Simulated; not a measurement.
# CH$_{7}$FSi$_{2}$ (charge +1): geometry relaxation (part 1 of 2)

System: CH$_{7}$FSi$_{2}$, charge +1, multiplicity 2.
Method: HF/STO-3G, UHF.

The geometry was optimised with HF/STO-3G. Figures and captions count atoms from 1; the log counts them from 0 in places.

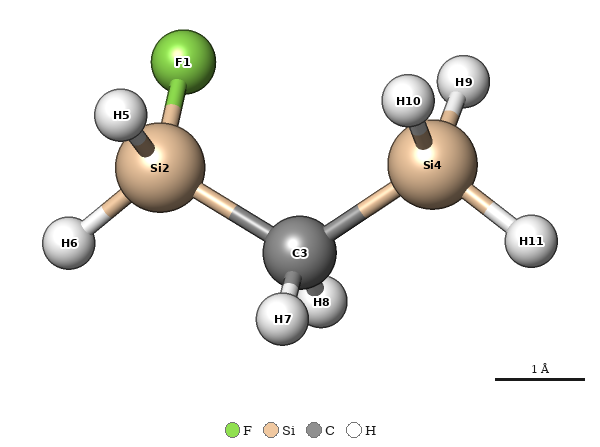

The starting structure (ball-and-stick view, seen at a tilt; atoms are numbered from 1 in the order of the input).

### The input
```yaml
crystal:
  periodic: [false, false, false]
  atoms:
    - {symbol: F, position_ang: [-1.680619, 1.670864, 0.270243]}
    - {symbol: Si, position_ang: [-0.088921, 1.503802, 0.536595]}
    - {symbol: C, position_ang: [0.356252, -0.298412, 0.578754]}
    - {symbol: Si, position_ang: [-0.141358, -1.307176, -0.906198]}
    - {symbol: H, position_ang: [0.613300, 2.163793, -0.512210]}
    - {symbol: H, position_ang: [0.230753, 2.131957, 1.774437]}
    - {symbol: H, position_ang: [1.427936, -0.374126, 0.704305]}
    - {symbol: H, position_ang: [-0.077766, -0.746039, 1.462391]}
    - {symbol: H, position_ang: [-1.556448, -1.311175, -1.051291]}
    - {symbol: H, position_ang: [0.433974, -0.756858, -2.085534]}
    - {symbol: H, position_ang: [0.308196, -2.649630, -0.763392]}
basis:
  gaussian:
    orbitals: STO-3G
magnetization:
  spin_polarized: true
  initial_magnetization: 1
total_charge: 1
hamiltonian:
  xc: hf
relax: {}
```

Run on 1 thread of Arm Neoverse V2, 24 GiB of memory available, shared host.

Command:
```bash
dft run job.yaml --threads 1 --pin off --max-ram 3480MiB --events-out events.jsonl --progress --plain --runs-dir runs
```

### The program's output
```
The last accepted step is kept in runs//last_step.txt (removed where the run ends without a failure and the disk answers)
Functional definition: HF
  name "HF"
  exchange = exact_x
  correlation = 0
478 factors; integrals over basis functions are off by at most 1.2e-5 eV
mean field evaluation 1: about -19328.9835 eV, gradient 1.7e1 eV
mean field evaluation 2: about -19329.0480 eV, gradient 1.7e1 eV
mean field evaluation 4: about -19332.2818 eV, gradient 2.1e0 eV
mean field evaluation 8: about -19332.4266 eV, gradient 1.9e-1 eV
mean field evaluation 16: about -19332.4309 eV, gradient 2.5e-2 eV
mean field evaluation 32: about -19333.1081 eV, gradient 2.0e-5 eV
mean field evaluation 64: about -19332.9940 eV, gradient 1.2e0 eV
mean field evaluation 96: about -19332.9293 eV, gradient 1.3e0 eV
mean field -19333.10812647 eV, -710.4786191963 hartree, gradient 2.2e-6 eV, S^2 0.756070; 2 other end points of the search recorded, 0 dependent functions left out
the calculation of the forces begins
reference -19333.10812647 eV, -710.4786191963 hartree; 25, 24 occupied and 10, 11 virtual orbitals, 478 factors
relax step   1: F+E_penalty+E_count = -19333.10812647 eV  Δ(F+E_penalty+E_count) = +0.000e0 eV  max|allowed force component| = 8.314e0 eV/Å  Δτ_max = 0.0000 Å  (207 SCF iters, accepted)
these checks for a lower state are left out or cut short: starts, cluster_reference, orbital_swaps, neighbouring_geometries, increment
478 factors; integrals over basis functions are off by at most 1.6e-5 eV
mean field -19333.83346036 eV, -710.5052747251 hartree, gradient 6.2e-6 eV, S^2 0.753029; 0 other end points of the search recorded, 0 dependent functions left out
[... from here on the field's lines of each further geometry are left out, up to the last ...]
relax step   2: F+E_penalty+E_count = -19333.83346036 eV  Δ(F+E_penalty+E_count) = -7.253e-1 eV  max|allowed force component| = 4.445e0 eV/Å  Δτ_max = 0.1463 Å  (51 SCF iters, accepted)
relax step   3: F+E_penalty+E_count = -19334.25422502 eV  Δ(F+E_penalty+E_count) = -4.208e-1 eV  max|allowed force component| = 1.106e0 eV/Å  Δτ_max = 0.1108 Å  (53 SCF iters, accepted)
relax step   4: F+E_penalty+E_count = -19334.05839893 eV  Δ(F+E_penalty+E_count) = +1.958e-1 eV  max|allowed force component| = 1.773e0 eV/Å  Δτ_max = 0.1643 Å  (101 SCF iters, rejected (line search))
relax step   5: F+E_penalty+E_count = -19334.31727562 eV  Δ(F+E_penalty+E_count) = -6.305e-2 eV  max|allowed force component| = 1.485e-1 eV/Å  Δτ_max = 0.0799 Å  (56 SCF iters, accepted)
relax step   6: F+E_penalty+E_count = -19334.31949987 eV  Δ(F+E_penalty+E_count) = -2.224e-3 eV  max|allowed force component| = 6.143e-2 eV/Å  Δτ_max = 0.0322 Å  (86 SCF iters, accepted)
relax step   7: F+E_penalty+E_count = -19334.32176534 eV  Δ(F+E_penalty+E_count) = -2.265e-3 eV  max|allowed force component| = 6.763e-2 eV/Å  Δτ_max = 0.0401 Å  (98 SCF iters, accepted)
relax step   8: F+E_penalty+E_count = -19334.32300765 eV  Δ(F+E_penalty+E_count) = -1.242e-3 eV  max|allowed force component| = 7.291e-2 eV/Å  Δτ_max = 0.0379 Å  (66 SCF iters, accepted)
relax step   9: F+E_penalty+E_count = -19334.32070363 eV  Δ(F+E_penalty+E_count) = +2.304e-3 eV  max|allowed force component| = 2.257e-1 eV/Å  Δτ_max = 0.0984 Å  (96 SCF iters, rejected (line search))
relax step  10: F+E_penalty+E_count = -19334.32536927 eV  Δ(F+E_penalty+E_count) = -2.362e-3 eV  max|allowed force component| = 7.838e-2 eV/Å  Δτ_max = 0.0308 Å  (65 SCF iters, accepted)
relax step  11: F+E_penalty+E_count = -19334.31769196 eV  Δ(F+E_penalty+E_count) = +7.677e-3 eV  max|allowed force component| = 1.661e-1 eV/Å  Δτ_max = 0.0990 Å  (55 SCF iters, rejected (line search))
relax step  12: F+E_penalty+E_count = -19334.32657978 eV  Δ(F+E_penalty+E_count) = -1.211e-3 eV  max|allowed force component| = 2.570e-2 eV/Å  Δτ_max = 0.0283 Å  (53 SCF iters, accepted)
relax step  13: F+E_penalty+E_count = -19334.32620752 eV  Δ(F+E_penalty+E_count) = +3.723e-4 eV  max|allowed force component| = 1.177e-1 eV/Å  Δτ_max = 0.0222 Å  (92 SCF iters, rejected (line search))
relax step  14: F+E_penalty+E_count = -19334.32684144 eV  Δ(F+E_penalty+E_count) = -2.617e-4 eV  max|allowed force component| = 1.547e-2 eV/Å  Δτ_max = 0.0108 Å  (90 SCF iters, accepted)
relax step  15: F+E_penalty+E_count = -19334.32696848 eV  Δ(F+E_penalty+E_count) = -1.270e-4 eV  max|allowed force component| = 2.779e-2 eV/Å  Δτ_max = 0.0184 Å  (91 SCF iters, accepted)
relax step  16: F+E_penalty+E_count = -19334.32713473 eV  Δ(F+E_penalty+E_count) = -1.663e-4 eV  max|allowed force component| = 2.972e-2 eV/Å  Δτ_max = 0.0194 Å  (54 SCF iters, accepted)
relax step  17: F+E_penalty+E_count = -19334.32726451 eV  Δ(F+E_penalty+E_count) = -1.298e-4 eV  max|allowed force component| = 4.696e-2 eV/Å  Δτ_max = 0.0178 Å  (91 SCF iters, accepted)
relax step  18: F+E_penalty+E_count = -19334.32738212 eV  Δ(F+E_penalty+E_count) = -1.176e-4 eV  max|allowed force component| = 3.807e-2 eV/Å  Δτ_max = 0.0141 Å  (88 SCF iters, accepted)
relax step  19: F+E_penalty+E_count = -19334.32748617 eV  Δ(F+E_penalty+E_count) = -1.041e-4 eV  max|allowed force component| = 1.138e-2 eV/Å  Δτ_max = 0.0118 Å  (89 SCF iters, accepted)
relax step  20: F+E_penalty+E_count = -19334.32760642 eV  Δ(F+E_penalty+E_count) = -1.202e-4 eV  max|allowed force component| = 6.358e-2 eV/Å  Δτ_max = 0.0348 Å  (90 SCF iters, accepted)
relax step  21: F+E_penalty+E_count = -19334.32770111 eV  Δ(F+E_penalty+E_count) = -9.469e-5 eV  max|allowed force component| = 4.002e-2 eV/Å  Δτ_max = 0.0138 Å  (52 SCF iters, accepted)
relax step  22: F+E_penalty+E_count = -19334.32775791 eV  Δ(F+E_penalty+E_count) = -5.679e-5 eV  max|allowed force component| = 2.270e-2 eV/Å  Δτ_max = 0.0162 Å  (86 SCF iters, accepted)
the calculation of the forces begins
reference -19334.32780498 eV, -710.5234415548 hartree; 25, 24 occupied and 10, 11 virtual orbitals, 478 factors
relax step  23: F+E_penalty+E_count = -19334.32780498 eV  Δ(F+E_penalty+E_count) = -4.707e-5 eV  max|allowed force component| = 8.518e-3 eV/Å  Δτ_max = 0.0070 Å  (52 SCF iters, accepted)
478 factors; integrals over basis functions are off by at most 1.9e-5 eV
mean field evaluation 416: about -19334.2602 eV, gradient 9.1e-2 eV
mean field evaluation 448: about -19334.3210 eV, gradient 3.6e-2 eV
mean field evaluation 480: about -19334.1855 eV, gradient 1.1e0 eV
mean field evaluation 512: about -19327.5944 eV, gradient 8.4e0 eV
mean field evaluation 544: about -19334.3231 eV, gradient 1.3e-2 eV
```

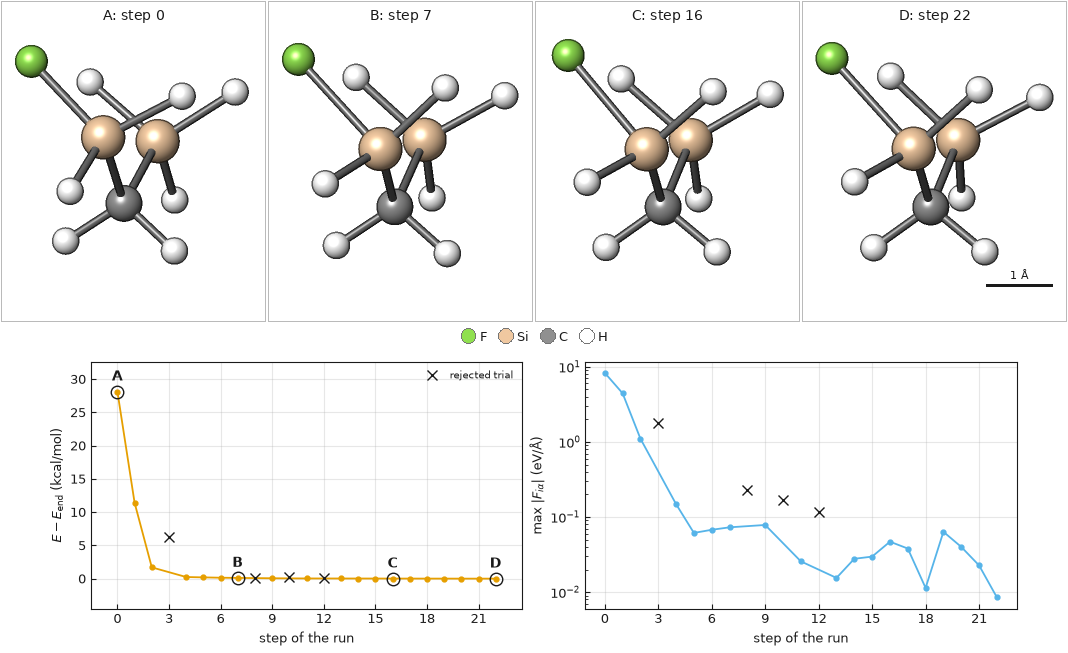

Frames of the relaxation (ball-and-stick view, seen at an oblique angle) above the curves, on which the letters mark them (the first geometry is step 0 here and step 1 in the log).

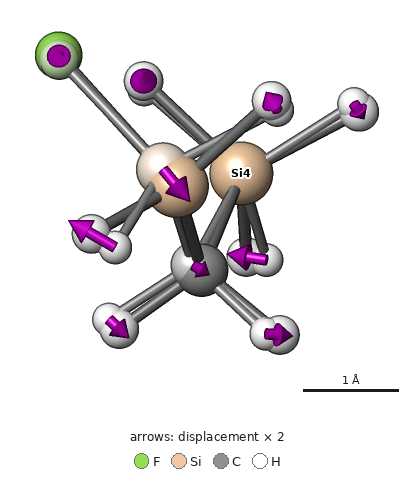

Start (faint) and end (solid) with the displacements as pink arrows, magnified 2 times (ball-and-stick view, seen at an oblique angle). The two geometries are laid on each other by the best rigid fit. H6 moves most after the best rigid fit: 0.29 Å. Largest moves by element: H 0.29 Å, Si 0.23 Å, F 0.16 Å, C 0.11 Å. Distances before and after: F1–Si2 1.622 → 1.926 Å, C3–Si4 1.863 → 1.884 Å, Si2–C3 1.857 → 1.839 Å. Among the angles that change: F1–Si2–H6 108.5° → 91.8°, F1–Si2–H5 108.4° → 95.4°, C3–Si2–H6 110.8° → 121.2°. The energy falls by 28.1 kcal/mol in 22 geometry steps. The largest force component goes from 8.3 to 0.0085 eV/Å. The line search rejected the trial steps at points 3, 8, 10, 12 (counted from 0) and went back. (Atoms are counted from 1 in the order of the input.)

```
mean field -19334.32780498 eV, -710.5234415548 hartree, gradient 8.5e-6 eV, S^2 0.751539; 3 other end points of the search recorded, 0 dependent functions left out
the calculation of the forces begins
reference -19334.32780498 eV, -710.5234415548 hartree; 25, 24 occupied and 10, 11 virtual orbitals, 478 factors
Total energy: -19334.32780498 eV, -710.5234415548 hartree
Atom 0 at    -1.749360     1.548032     0.189923 Å, force     0.008517    -0.001534     0.002215 eV/Å
Atom 1 at     0.133896     1.476153     0.585961 Å, force    -0.003492     0.006518    -0.000492 eV/Å
Atom 2 at     0.453308    -0.335030     0.558581 Å, force     0.002925    -0.004438    -0.001606 eV/Å
Atom 3 at    -0.161540    -1.324982    -0.921298 Å, force    -0.004834    -0.000914    -0.006609 eV/Å
Atom 4 at     0.534492     2.287942    -0.517389 Å, force    -0.002160    -0.001805     0.002334 eV/Å
Atom 5 at    -0.051676     2.175603     1.816960 Å, force    -0.000232    -0.002565    -0.004301 eV/Å
Atom 6 at     1.532956    -0.435586     0.604949 Å, force    -0.001130     0.002638     0.000969 eV/Å
Atom 7 at     0.071897    -0.760504     1.477681 Å, force    -0.001818    -0.000552     0.001912 eV/Å
Atom 8 at    -1.556066    -1.068424    -1.038078 Å, force     0.006559    -0.002175    -0.000932 eV/Å
Atom 9 at     0.512645    -0.837781    -2.074365 Å, force    -0.003517    -0.001785     0.005872 eV/Å
Atom 10 at     0.104746    -2.698422    -0.674825 Å, force    -0.000820     0.006611     0.000638 eV/Å
Dipole moment:    -0.024333     0.818218     0.372049 e Å
```

### Trajectory as extended XYZ (Å, eV, eV/Å), 20 of the 23 frames kept, from step=1 to step=23
```
11
Properties=species:S:1:pos:R:3:forces:R:3 step=1 energy=-19333.10813
F    -1.6806    1.6709    0.2702   -5.5104   0.5252  -0.9120
Si   -0.0889    1.5038    0.5366    8.3138  -0.5632   1.5405
C     0.3563   -0.2984    0.5788   -1.2464  -0.7817  -0.0740
Si   -0.1414   -1.3072   -0.9062    0.0205  -1.0233  -1.0128
H     0.6133    2.1638   -0.5122   -0.7977   0.2638  -0.4530
H     0.2308    2.1320    1.7744   -0.9181   0.2949   0.1513
H     1.4279   -0.3741    0.7043    0.1048   0.5877  -0.0083
H    -0.0778   -0.7460    1.4624   -0.0093   0.0592   0.1426
H    -1.5564   -1.3112   -1.0513   -0.0230   0.2866   0.2253
H     0.4340   -0.7569   -2.0855    0.0053   0.2447   0.1528
H     0.3082   -2.6496   -0.7634    0.0604   0.1061   0.2477
11
Properties=species:S:1:pos:R:3:forces:R:3 step=2 energy=-19333.83346
F    -1.6143    1.6416    0.3017   -3.9527   0.3224  -0.6331
Si    0.0531    1.5151    0.5701    4.4446  -0.5737   0.5186
C     0.3117   -0.3415    0.5481    0.1974   0.7479   0.2350
Si   -0.1401   -1.3752   -0.9526   -0.3109   0.3710  -0.0274
H     0.5602    2.2386   -0.5717   -0.3629  -0.1426   0.4089
H     0.1683    2.2018    1.8329   -0.2072  -0.1620  -0.4324
H     1.3883   -0.3611    0.6802    0.0879  -0.3677   0.0767
H    -0.1143   -0.7641    1.4506    0.0240   0.0632  -0.0133
H    -1.5619   -1.2866   -1.0336    0.1292  -0.1714  -0.1262
H     0.4474   -0.7399   -2.0853   -0.0147  -0.1623   0.0425
H     0.3268   -2.7015   -0.7323   -0.0348   0.0753  -0.0491
11
Properties=species:S:1:pos:R:3:forces:R:3 step=3 energy=-19334.25423
F    -1.6807    1.5767    0.2833   -1.0067   0.0958  -0.1657
Si    0.1387    1.5047    0.5697    1.1057  -0.1589   0.1393
C     0.3589   -0.3487    0.5692    0.1961   0.6895   0.0751
Si   -0.1574   -1.3412   -0.9498    0.0818   0.0030   0.0859
H     0.5286    2.2726   -0.5885   -0.1713  -0.2374   0.3894
H     0.1418    2.2292    1.8160   -0.0306  -0.1857  -0.3906
H     1.4347   -0.4531    0.7209   -0.2532  -0.2097  -0.0932
H    -0.1068   -0.7383    1.4681    0.0326   0.0018  -0.0737
H    -1.5773   -1.2702   -1.0612    0.1185   0.0387   0.0575
H     0.4480   -0.7341   -2.0870   -0.0223  -0.0431   0.0597
H     0.2968   -2.6707   -0.7325   -0.0507   0.0061  -0.0838
11
Properties=species:S:1:pos:R:3:forces:R:3 step=4 energy=-19334.05840 accepted=F
F    -1.7633    1.5458    0.3286    0.2115   0.0123   0.0608
Si    0.1632    1.4893    0.5819   -0.7954  -0.4388  -0.5672
C     0.3757   -0.2768    0.5362   -0.5881  -1.7733   0.2659
Si   -0.1081   -1.3380   -0.9281   -0.5882   0.6121  -0.3450
H     0.4543    2.2005   -0.5544    0.4288   1.1551  -1.3951
H     0.1445    2.1845    1.7693   -0.0302   0.8588   1.4453
H     1.4011   -0.4698    0.6826    1.5791   0.0428   0.3303
H    -0.0939   -0.6692    1.4180   -0.1933  -0.2666   0.3359
H    -1.5088   -1.1341   -0.9996   -0.1859  -0.1406  -0.3225
H     0.5486   -0.8006   -2.0615    0.0028   0.0846  -0.1858
H     0.2118   -2.7046   -0.7650    0.1590  -0.1464   0.3775
11
Properties=species:S:1:pos:R:3:forces:R:3 step=6 energy=-19334.31950
F    -1.7328    1.5351    0.2562   -0.0614   0.0200  -0.0226
Si    0.1583    1.4886    0.5709    0.0242   0.0008   0.0151
C     0.3965   -0.3370    0.5738   -0.0369  -0.0301  -0.0392
Si   -0.1511   -1.3233   -0.9343   -0.0197  -0.0103  -0.0129
H     0.5060    2.2621   -0.5761    0.0027  -0.0020  -0.0206
H     0.0992    2.2226    1.7929    0.0006   0.0018   0.0176
H     1.4637   -0.4835    0.6966    0.0471   0.0084   0.0218
H    -0.0630   -0.7330    1.4696    0.0129  -0.0202   0.0501
H    -1.5632   -1.1817   -1.0432    0.0360   0.0278   0.0128
H     0.4831   -0.7453   -2.0675   -0.0035  -0.0165  -0.0200
H     0.2285   -2.6775   -0.7308   -0.0021   0.0203  -0.0021
```

The run behind this (11 atoms in its input) took 25 s of wall time on one thread of Arm Neoverse V2. The machine was shared, so the time is rough. The program was a development build.
